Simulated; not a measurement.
# Structure of CuN₃

CuN₃ (space group I4̄m2, No. 119); a = 6.394 Å and c = 3.455 Å. Cell and atoms were relaxed with LDA.

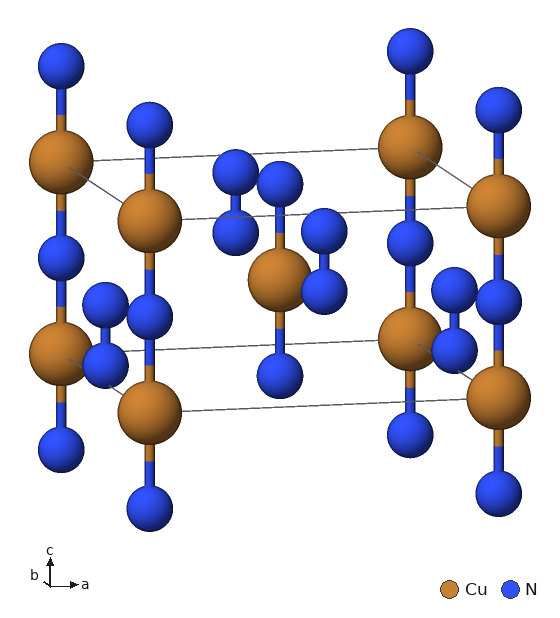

Thin lines mark the conventional cell. Atoms beyond the cell are drawn where they complete the neighbours of those inside.

Each Cu has two N neighbours, 1.73 Å away, in a straight line.

The conventional cell holds 2 formula units in 141.3 Å³, which makes a density of 2.48 g/cm³. The structure was constructed for the calculation and doesn't come from an experiment.

The run (cell relaxation, LDA, CuN3, 4 atoms, k-mesh 14×14×14, cutoff 420 eV) took 77 s on 8 threads of Intel Xeon Platinum 8259CL at 2.50GHz (Skylake/Cascade Lake), shared host.
